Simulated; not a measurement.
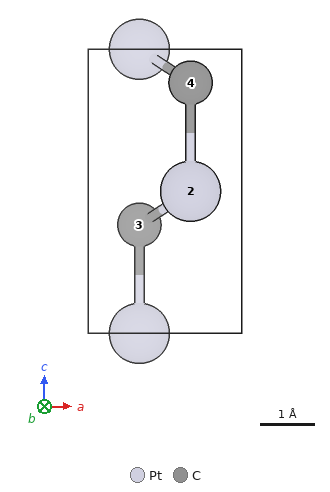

Fig. 1: The starting structure (ball-and-stick view of the cell of the calculation, along the b axis; atoms are numbered from 1 in the order of the input). Near neighbours in the crystal (not all of them lie inside the picture): Pt has 4 C at 2.01 to 2.02 Å; C has 4 Pt at 2.01 to 2.02 Å.

## PtC: geometry relaxation (part 1 of 2)

The run: geometry relaxation of PtC (4 atoms in the cell). Method and program: DFT PBE, scalar-relativistic, plane waves, PAW, no spin polarisation.

The structure was made by swapping elements on the sites of another compound; it need not be a known phase. It belongs to a series of runs on one base structure; here: wurtzite type (P6_3mc, No. 186). Figures and captions count atoms from 1; the log counts them from 0 in places.

Input
```yaml
crystal:
  lattice:
    - [3.305891349, 0.0, 0.0]
    - [-1.6529456744, 2.8629858903, 0.0]
    - [0.0, 0.0, 5.2942709909]
  atoms:
    - { symbol: Pt, position: [0.3333333333, 0.6666666667, 0.0] }
    - { symbol: Pt, position: [0.6666666667, 0.3333333333, 0.5] }
    - { symbol: C, position: [0.3333333333, 0.6666666667, 0.3821] }
    - { symbol: C, position: [0.6666666667, 0.3333333333, 0.8821] }
basis:
  ecutwfc: 420
kpoints:
  mp_grid: { grid: [6, 6, 4] }
hamiltonian:
  xc: pbe
scf:
  occupations: { method: gaussian, width: 0.1 }
  lower_state_search: "off"
output:
  forces: true
  stress: true
  eigenvalues: true
relax:
  adjacent_minimum: "off"
  f_tol: 0.04
  max_steps: 70
  cell: { stress_tol: 0.4 }
```

Run on 1 thread of Arm Neoverse V2, 24 GiB of memory available, shared host.

Launch command:
```bash
dft run input.yaml --threads 1 --pin off --max-ram 2560MiB --backend cpu --events-out ev --progress --plain --runs-dir out
```

Output
```
Engine: dft, aarch64-unknown-linux-gnu
Pseudopotentials: kind: paw
Pseudopotential: Pt, paw, valence charge 18, recommended cutoff 420 eV (normal), Pt.paw
Pseudopotential: C, paw, valence charge 4, recommended cutoff 420 eV (normal), C.paw
Functional definition: PBE
  parameter kappa = 0.804
  parameter beta = 0.06672455060314922
  exchange = pbe_x(kappa = kappa, mu = beta*pi^2/3)
  correlation = pbe_c(beta = beta)
Crystal: 4 atoms, lattice volume = 50.109 Å³
Basis set: ecut = 420 eV, 989 PW (Γ), exchange–correlation on 48×48×72 points (8 copies of the dense FFT grid, shifted against one another)
Bands: 27, of which v1, the nominal top of the filled ones, is band 22 counted from 1 (21 counted from 0)
Symmetry: 12 space group operations
Space group: P63mc (ITA 186), of the structure as read, at distance tolerance 3.7e-5 Å
k-points: 21 of 144 (time reversal used)
Non-local potential: Pt, projectors of the file, l = 0: 3, l = 1: 2, l = 2: 2, l = 3: 1
Non-local potential: C, projectors of the file, l = 0: 2, l = 1: 2, l = 2: 1
PAW form: soft (Blöchl's): semilocal exchange-correlation on the pseudo side does not see the compensation charge
PAW one-centre angular grid: Pt, 590 points (default); XC on 64 Gauss nodes
PAW one-centre angular grid: C, 110 points (default); XC on 64 Gauss nodes
Initial density: superposition of atomic densities (neutral atoms: chi_scale 0, normalization atom), corrected by the library's trained network
Initial wavefunctions: pseudopotential atomic-orbital guess
Functional: x = pbe(κ = 0.804, μ = 0.2195149727645171), c = pbe(β = 0.06672455060314922)
SCF iter   1: F=—  HF=-25543.865148 eV  |F-HF|=—  |Δ(HF+E_count)|=         —  Δρ=9.27e-3  dr2=2.68e-2  ethr=1.77e-3  ⟨swp⟩=5.3  Hψ=2204  notcnv=0
preconditioner: auto → Resta (q_TF=auto, 2.670 Å⁻¹)  ε∞=10.5  [insulator: Δε(μ)=0.137 eV  Ē_g=9.012 eV  σ=0.100 eV  W_gap=0.65  n_scr=22 (ndim 8)  ℏωp=27.8 eV  f_vac=0.002  D(μ)=1.29/eV (n_scr^D=2)  ε∞_Penn≈10.5]
SCF iter   2: F=—  HF=-25543.860410 eV  |F-HF|=—  |Δ(HF+E_count)|=   4.74e-3  Δρ=4.32e-3  dr2=6.05e-3  ethr=6.10e-5  ⟨swp⟩=2.0  Hψ=893  notcnv=0
SCF iter   3: F=—  HF=-25543.858910 eV  |F-HF|=—  |Δ(HF+E_count)|=   1.50e-3  Δρ=4.84e-4  dr2=6.79e-5  ethr=1.38e-5  ⟨swp⟩=2.0  Hψ=799  notcnv=0
SCF iter   4: F=—  HF=-25543.858930 eV  |F-HF|=—  |Δ(HF+E_count)|=   2.02e-5  Δρ=9.88e-5  dr2=4.74e-6  ethr=1.54e-7  ⟨swp⟩=2.1  Hψ=875  notcnv=0
SCF iter   5: F=—  HF=-25543.858932 eV  |F-HF|=—  |Δ(HF+E_count)|=   2.25e-6  Δρ=2.42e-5  dr2=2.62e-7  ethr=1.08e-8  ⟨swp⟩=2.0  Hψ=815  notcnv=0
SCF iter   6: F=-25543.858932 eV  HF=-25543.858932 eV  |F-HF|=1.49e-8  |Δ(HF+E_count)|=   2.03e-7  Δρ=7.54e-6  dr2=2.82e-8  ethr=2.27e-10  ⟨swp⟩=6.5  Hψ=2307  notcnv=0
SCF 1 converged in 6 iterations: F = -25543.858932 eV  dr2 = 2.82e-8
  greatest PAW one-centre occupation: 1.000 electrons in one spin orbital (limit 2), on the Pt atom at site 1 (counted from 0), in its partial waves of l = 0
relax step   1: F+E_penalty+E_count = -25543.85893225 eV  Δ(F+E_penalty+E_count) = +0.000e0 eV  max|allowed force component| = 3.918e-1 eV/Å  Δτ_max = 0.0000 Å  P = +14.614 GPa  Ω = 50.109 Å³  (6 SCF iters, dr2 threshold 1.00e-7 eV, accepted)
Crystal: 4 atoms, lattice volume = 52.754 Å³
Basis set: ecut = 420 eV, 1051 PW (Γ), exchange–correlation on 48×48×72 points (8 copies of the dense FFT grid, shifted against one another)
Initial density: handed on by an earlier stage of this run
Initial wavefunctions: those handed on with the density
iter 1 solved again at ethr=3.24e-4 eV; its pass at ethr=3.10e-3 eV (dr2=1.43e-1 eV) is discarded
SCF iter   1: F=—  HF=-25544.169257 eV  |F-HF|=—  |Δ(HF+E_count)|=         —  Δρ=1.67e-2  dr2=1.46e-1  ethr=3.24e-4  ⟨swp⟩=1.0  Hψ=2746  notcnv=0
preconditioner: auto → Resta (q_TF=auto, 2.647 Å⁻¹)  ε∞=10.8  [insulator: Δε(μ)=0.261 eV  Ē_g=8.645 eV  σ=0.100 eV  W_gap=0.84  n_scr=22 (ndim 8)  ℏωp=27.1 eV  f_vac=0.002  D(μ)=0.36/eV (n_scr^D=0)  ε∞_Penn≈10.8]
SCF iter   2: F=—  HF=-25544.145695 eV  |F-HF|=—  |Δ(HF+E_count)|=   2.36e-2  Δρ=8.43e-3  dr2=3.59e-2  ethr=3.24e-4  ⟨swp⟩=1.0  Hψ=567  notcnv=0
SCF iter   3: F=—  HF=-25544.137096 eV  |F-HF|=—  |Δ(HF+E_count)|=   8.60e-3  Δρ=8.19e-4  dr2=2.46e-4  ethr=8.17e-5  ⟨swp⟩=2.0  Hψ=779  notcnv=0
SCF iter   4: F=—  HF=-25544.137103 eV  |F-HF|=—  |Δ(HF+E_count)|=   7.29e-6  Δρ=1.43e-4  dr2=4.90e-6  ethr=5.60e-7  ⟨swp⟩=2.0  Hψ=852  notcnv=0
SCF iter   5: F=—  HF=-25544.137107 eV  |F-HF|=—  |Δ(HF+E_count)|=   3.36e-6  Δρ=2.95e-5  dr2=4.27e-7  ethr=1.11e-8  ⟨swp⟩=2.2  Hψ=875  notcnv=0
SCF iter   6: F=-25544.137107 eV  HF=-25544.137107 eV  |F-HF|=1.96e-8  |Δ(HF+E_count)|=   2.04e-7  Δρ=7.68e-6  dr2=2.40e-8  ethr=9.09e-10  ⟨swp⟩=5.0  Hψ=2299  notcnv=0
SCF 2 converged in 6 iterations: F = -25544.137107 eV  dr2 = 2.40e-8
relax step   2: F+E_penalty+E_count = -25544.13710696 eV  Δ(F+E_penalty+E_count) = -2.782e-1 eV  max|allowed force component| = 3.562e-2 eV/Å  Δτ_max = 0.0301 Å  P = +0.957 GPa  Ω = 52.754 Å³  energy of the carried Pulay correction = -4.248e-3 eV  (6 SCF iters, dr2 threshold 4.00e-7 eV, accepted)
Crystal: 4 atoms, lattice volume = 52.747 Å³
Basis set: ecut = 420 eV, 1087 PW (Γ), exchange–correlation on 48×48×72 points (8 copies of the dense FFT grid, shifted against one another)
iter 1 solved again at ethr=4.94e-5 eV; its pass at ethr=3.10e-3 eV (dr2=2.17e-2 eV) is discarded
SCF iter   1: F=—  HF=-25544.198139 eV  |F-HF|=—  |Δ(HF+E_count)|=         —  Δρ=1.16e-2  dr2=2.19e-2  ethr=4.94e-5  ⟨swp⟩=1.2  Hψ=3015  notcnv=0
preconditioner: auto → Kerker (q_TF=auto, 2.647 Å⁻¹)  [metal: Δε(μ)=0.075 eV  Ē_g=8.571 eV  σ=0.100 eV  W_gap=0.38  n_scr=22 (ndim 8)  ℏωp=27.1 eV  f_vac=0.000  D(μ)=1.41/eV (n_scr^D=4)]
SCF iter   2: F=—  HF=-25544.195292 eV  |F-HF|=—  |Δ(HF+E_count)|=   2.85e-3  Δρ=6.28e-3  dr2=7.17e-3  ethr=4.94e-5  ⟨swp⟩=1.0  Hψ=567  notcnv=0
SCF iter   3: F=—  HF=-25544.193912 eV  |F-HF|=—  |Δ(HF+E_count)|=   1.38e-3  Δρ=5.01e-4  dr2=1.06e-4  ethr=1.63e-5  ⟨swp⟩=2.9  Hψ=935  notcnv=0
SCF iter   4: F=—  HF=-25544.193892 eV  |F-HF|=—  |Δ(HF+E_count)|=   2.05e-5  Δρ=1.15e-4  dr2=4.18e-6  ethr=2.42e-7  ⟨swp⟩=2.0  Hψ=839  notcnv=0
iter 5 did not close the SCF: its close was put off for the readings that it lacked (scf_convergence_deferred on its scf_iter line)
SCF iter   5: F=-25544.193895 eV  HF=-25544.193895 eV  |F-HF|=1.75e-7  |Δ(HF+E_count)|=   2.82e-6  Δρ=2.81e-5  dr2=3.48e-7  ethr=9.50e-9  ⟨swp⟩=2.1  Hψ=829  notcnv=0
SCF iter   6: F=-25544.193895 eV  HF=-25544.193895 eV  |F-HF|=1.49e-8  |Δ(HF+E_count)|=   2.32e-7  Δρ=5.93e-6  dr2=1.67e-8  ethr=7.90e-10  ⟨swp⟩=2.1  Hψ=1970  notcnv=0
SCF 3 converged in 6 iterations: F = -25544.193895 eV  dr2 = 1.67e-8
relax step   3: F+E_penalty+E_count = -25544.19389490 eV  Δ(F+E_penalty+E_count) = -5.679e-2 eV  max|allowed force component| = 4.682e-1 eV/Å  Δτ_max = 0.0378 Å  P = -1.737 GPa  Ω = 52.747 Å³  energy of the carried Pulay correction = -4.238e-3 eV  (6 SCF iters, dr2 threshold 4.00e-7 eV, accepted)
Crystal: 4 atoms, lattice volume = 52.437 Å³
Basis set: ecut = 420 eV, 1027 PW (Γ), exchange–correlation on 48×48×72 points (8 copies of the dense FFT grid, shifted against one another)
iter 1 solved again at ethr=9.10e-6 eV; its pass at ethr=3.10e-3 eV (dr2=4.00e-3 eV) is discarded
SCF iter   1: F=—  HF=-25544.208841 eV  |F-HF|=—  |Δ(HF+E_count)|=         —  Δρ=3.52e-3  dr2=4.27e-3  ethr=9.10e-6  ⟨swp⟩=2.0  Hψ=2479  notcnv=0
preconditioner: auto → Kerker (q_TF=auto, 2.650 Å⁻¹)  [metal: Δε(μ)=0.071 eV  Ē_g=8.626 eV  σ=0.100 eV  W_gap=0.36  n_scr=22 (ndim 8)  ℏωp=27.1 eV  f_vac=0.000  D(μ)=1.54/eV (n_scr^D=10)]
SCF iter   2: F=—  HF=-25544.208116 eV  |F-HF|=—  |Δ(HF+E_count)|=   7.25e-4  Δρ=1.78e-3  dr2=1.07e-3  ethr=9.10e-6  ⟨swp⟩=1.0  Hψ=567  notcnv=0
SCF iter   3: F=—  HF=-25544.207804 eV  |F-HF|=—  |Δ(HF+E_count)|=   3.12e-4  Δρ=2.32e-4  dr2=3.15e-5  ethr=2.44e-6  ⟨swp⟩=2.0  Hψ=717  notcnv=0
SCF iter   4: F=—  HF=-25544.207810 eV  |F-HF|=—  |Δ(HF+E_count)|=   5.98e-6  Δρ=4.65e-5  dr2=7.27e-7  ethr=7.17e-8  ⟨swp⟩=1.8  Hψ=710  notcnv=0
iter 5 did not close the SCF: its close was put off for the readings that it lacked (scf_convergence_deferred on its scf_iter line)
SCF iter   5: F=-25544.207810 eV  HF=-25544.207810 eV  |F-HF|=5.87e-9  |Δ(HF+E_count)|=   4.74e-8  Δρ=1.26e-5  dr2=8.83e-8  ethr=1.65e-9  ⟨swp⟩=2.1  Hψ=840  notcnv=0
SCF iter   6: F=-25544.207810 eV  HF=-25544.207810 eV  |F-HF|=9.57e-10  |Δ(HF+E_count)|=   1.80e-8  Δρ=3.32e-6  dr2=5.51e-9  ethr=2.01e-10  ⟨swp⟩=2.0  Hψ=1706  notcnv=0
SCF 4 converged in 6 iterations: F = -25544.207810 eV  dr2 = 5.51e-9
relax step   4: F+E_penalty+E_count = -25544.20780997 eV  Δ(F+E_penalty+E_count) = -1.392e-2 eV  max|allowed force component| = 2.143e-1 eV/Å  Δτ_max = 0.0097 Å  P = +0.091 GPa  Ω = 52.437 Å³  energy of the carried Pulay correction = -3.751e-3 eV  (6 SCF iters, dr2 threshold 4.00e-7 eV, accepted)
Crystal: 4 atoms, lattice volume = 52.399 Å³
Basis set: ecut = 420 eV, 1063 PW (Γ), exchange–correlation on 48×48×72 points (8 copies of the dense FFT grid, shifted against one another)
iter 1 solved again at ethr=2.63e-6 eV; its pass at ethr=3.10e-3 eV (dr2=1.16e-3 eV) is discarded
SCF iter   1: F=—  HF=-25544.213055 eV  |F-HF|=—  |Δ(HF+E_count)|=         —  Δρ=2.07e-3  dr2=1.13e-3  ethr=2.63e-6  ⟨swp⟩=2.0  Hψ=2967  notcnv=0
preconditioner: auto → Resta (q_TF=auto, 2.650 Å⁻¹)  ε∞=10.8  [insulator: Δε(μ)=0.164 eV  Ē_g=8.652 eV  σ=0.100 eV  W_gap=0.57  n_scr=22 (ndim 8)  ℏωp=27.1 eV  f_vac=0.000  D(μ)=1.52/eV (n_scr^D=10)  ε∞_Penn≈10.8]
SCF iter   2: F=—  HF=-25544.212834 eV  |F-HF|=—  |Δ(HF+E_count)|=   2.21e-4  Δρ=1.07e-3  dr2=3.19e-4  ethr=2.58e-6  ⟨swp⟩=1.0  Hψ=567  notcnv=0
SCF iter   3: F=—  HF=-25544.212785 eV  |F-HF|=—  |Δ(HF+E_count)|=   4.86e-5  Δρ=9.95e-5  dr2=2.64e-6  ethr=7.25e-7  ⟨swp⟩=2.6  Hψ=904  notcnv=0
iter 4 did not close the SCF: its close was put off for the readings that it lacked (scf_convergence_deferred on its scf_iter line)
SCF iter   4: F=-25544.212785 eV  HF=-25544.212785 eV  |F-HF|=1.22e-8  |Δ(HF+E_count)|=   4.01e-7  Δρ=1.65e-5  dr2=1.28e-7  ethr=6.00e-9  ⟨swp⟩=2.4  Hψ=975  notcnv=0
iter 5 did not close the SCF: its close was put off for the readings that it lacked (scf_convergence_deferred on its scf_iter line)
SCF iter   5: F=-25544.212785 eV  HF=-25544.212785 eV  |F-HF|=4.27e-9  |Δ(HF+E_count)|=   2.52e-8  Δρ=4.86e-6  dr2=1.50e-8  ethr=2.91e-10  ⟨swp⟩=2.5  Hψ=864  notcnv=0
SCF iter   6: F=-25544.212785 eV  HF=-25544.212785 eV  |F-HF|=2.62e-10  |Δ(HF+E_count)|=   5.57e-9  Δρ=1.29e-6  dr2=7.07e-10  ethr=3.41e-11  ⟨swp⟩=1.8  Hψ=1548  notcnv=0
SCF 5 converged in 6 iterations: F = -25544.212785 eV  dr2 = 7.07e-10
relax step   5: F+E_penalty+E_count = -25544.21278534 eV  Δ(F+E_penalty+E_count) = -4.975e-3 eV  max|allowed force component| = 1.508e-2 eV/Å  Δτ_max = 0.0047 Å  P = +0.425 GPa  Ω = 52.399 Å³  energy of the carried Pulay correction = -3.691e-3 eV  (6 SCF iters, dr2 threshold 4.00e-7 eV, accepted)
Crystal: 4 atoms, lattice volume = 52.530 Å³
iter 1 solved again at ethr=7.36e-7 eV; its pass at ethr=3.10e-3 eV (dr2=3.24e-4 eV) is discarded
SCF iter   1: F=—  HF=-25544.212814 eV  |F-HF|=—  |Δ(HF+E_count)|=         —  Δρ=8.01e-4  dr2=3.48e-4  ethr=7.36e-7  ⟨swp⟩=2.0  Hψ=2478  notcnv=0
preconditioner: auto → Resta (q_TF=auto, 2.649 Å⁻¹)  ε∞=10.9  [insulator: Δε(μ)=0.165 eV  Ē_g=8.636 eV  σ=0.100 eV  W_gap=0.62  n_scr=22 (ndim 8)  ℏωp=27.1 eV  f_vac=0.000  D(μ)=1.54/eV (n_scr^D=10)  ε∞_Penn≈10.9]
SCF iter   2: F=—  HF=-25544.212803 eV  |F-HF|=—  |Δ(HF+E_count)|=   1.17e-5  Δρ=3.80e-4  dr2=7.48e-5  ethr=7.36e-7  ⟨swp⟩=1.0  Hψ=567  notcnv=0
SCF iter   3: F=—  HF=-25544.212783 eV  |F-HF|=—  |Δ(HF+E_count)|=   1.92e-5  Δρ=5.95e-5  dr2=2.20e-6  ethr=1.70e-7  ⟨swp⟩=1.0  Hψ=567  notcnv=0
iter 4 did not close the SCF: its close was put off for the readings that it lacked (scf_convergence_deferred on its scf_iter line)
SCF iter   4: F=-25544.212783 eV  HF=-25544.212783 eV  |F-HF|=2.06e-8  |Δ(HF+E_count)|=   8.31e-7  Δρ=1.30e-5  dr2=5.41e-8  ethr=5.00e-9  ⟨swp⟩=1.1  Hψ=571  notcnv=0
iter 5 did not close the SCF: its close was put off for the readings that it lacked (scf_convergence_deferred on its scf_iter line)
SCF iter   5: F=-25544.212783 eV  HF=-25544.212783 eV  |F-HF|=1.25e-9  |Δ(HF+E_count)|=   3.83e-9  Δρ=2.49e-6  dr2=2.25e-9  ethr=1.23e-10  ⟨swp⟩=2.0  Hψ=842  notcnv=0
SCF iter   6: F=-25544.212783 eV  HF=-25544.212783 eV  |F-HF|=1.82e-11  |Δ(HF+E_count)|=  4.00e-10  Δρ=4.93e-7  dr2=7.30e-11  ethr=5.12e-12  ⟨swp⟩=1.0  Hψ=1490  notcnv=0
SCF 6 converged in 6 iterations: F = -25544.212783 eV  dr2 = 7.30e-11
relax step   6: F+E_penalty+E_count = -25544.21278260 eV  Δ(F+E_penalty+E_count) = +2.730e-6 eV  max|allowed force component| = 5.983e-4 eV/Å  Δτ_max = 0.0014 Å  P = -0.016 GPa  Ω = 52.530 Å³  energy of the carried Pulay correction = -3.897e-3 eV  (6 SCF iters, dr2 threshold 4.00e-7 eV, accepted)
Basis set: ecut = 420 eV, 1063 PW (Γ), exchange–correlation on 48×48×80 points (8 copies of the dense FFT grid, shifted against one another)
Initial wavefunctions: pseudopotential atomic-orbital guess (no wavefunctions were taken with the density)
iter 1 solved again at ethr=1.24e-7 eV; its pass at ethr=3.10e-3 eV (dr2=5.46e-5 eV) is discarded
SCF iter   1: F=—  HF=-25544.224182 eV  |F-HF|=—  |Δ(HF+E_count)|=         —  Δρ=5.85e-4  dr2=2.48e-5  ethr=1.24e-7  ⟨swp⟩=3.0  Hψ=3573  notcnv=0
preconditioner: auto → Resta (q_TF=auto, 2.649 Å⁻¹)  ε∞=10.9  [insulator: Δε(μ)=0.163 eV  Ē_g=8.633 eV  σ=0.100 eV  W_gap=0.61  n_scr=22 (ndim 8)  ℏωp=27.1 eV  f_vac=0.000  D(μ)=1.55/eV (n_scr^D=10)  ε∞_Penn≈10.9]
SCF iter   2: F=—  HF=-25544.224378 eV  |F-HF|=—  |Δ(HF+E_count)|=   1.96e-4  Δρ=3.10e-4  dr2=6.36e-6  ethr=5.64e-8  ⟨swp⟩=2.2  Hψ=724  notcnv=0
SCF iter   3: F=—  HF=-25544.224441 eV  |F-HF|=—  |Δ(HF+E_count)|=   6.28e-5  Δρ=1.69e-5  dr2=4.52e-8  ethr=1.44e-8  ⟨swp⟩=2.0  Hψ=852  notcnv=0
SCF iter   4: F=—  HF=-25544.224443 eV  |F-HF|=—  |Δ(HF+E_count)|=   1.95e-6  Δρ=1.17e-6  dr2=4.77e-10  ethr=1.03e-10  ⟨swp⟩=2.0  Hψ=825  notcnv=0
iter 5 did not close the SCF: its close was put off for the readings that it lacked (scf_convergence_deferred on its scf_iter line)
SCF iter   5: F=-25544.224443 eV  HF=-25544.224443 eV  |F-HF|=1.82e-11  |Δ(HF+E_count)|=  8.00e-11  Δρ=2.87e-7  dr2=3.50e-11  ethr=1.09e-12  ⟨swp⟩=2.0  Hψ=843  notcnv=0
SCF iter   6: F=-25544.224443 eV  HF=-25544.224443 eV  |F-HF|=3.64e-12  |Δ(HF+E_count)|=  1.82e-11  Δρ=7.61e-8  dr2=3.11e-12  ethr=1.00e-12  ⟨swp⟩=2.0  Hψ=1520  notcnv=0
SCF 7 converged in 6 iterations: F = -25544.224443 eV  dr2 = 3.11e-12
relax step   7: F+E_penalty+E_count = -25544.22444311 eV  Δ(F+E_penalty+E_count) = -1.166e-2 eV  max|allowed force component| = 6.533e-3 eV/Å  Δτ_max = 0.0000 Å  P = +0.238 GPa  Ω = 52.530 Å³  stress off target by 7.06e-1 GPa  SCF on the basis re-selected at this cell (its energy is not comparable with the rows above)  (6 SCF iters)
basis re-selected at this cell: Δ(F+E_penalty+E_count) = -1.166e-2 eV, ΔP = +0.254 GPa vs the last step (what re-selecting the basis moved, of the pressure what is left beyond the Pulay correction that the steps carried, after the strain that the cell walked since its last selection, with what the two solves' SCF thresholds leave and, on support functions, any second-order correction that the steps lacked; it is no measure of the basis error at this ecutwfc). The dense FFT grid was sized anew with the basis: this SCF ran on 24×24×40 points, the steps before it on 24×24×36, so part of this shift can come from that change (see relax.cell in the input reference). This SCF's stress stands 7.06e-1 GPa from its target on what of the cell is left free (relax.cell.stress_tol is 4.00e-1 GPa) and its largest allowed force component is 6.53e-3 eV/Å (relax.f_tol is 4.00e-2 eV/Å): not within both, so this SCF does not close the relaxation
Crystal: 4 atoms, lattice volume = 52.552 Å³
iter 1 solved again at ethr=4.32e-7 eV; its pass at ethr=3.10e-3 eV (dr2=1.90e-4 eV) is discarded
```

Cost: the PBE cell relaxation behind this (4 atoms in its input) took 23 s of wall time on one thread of Arm Neoverse V2. The machine was shared, so the time is rough. The program was a development build.
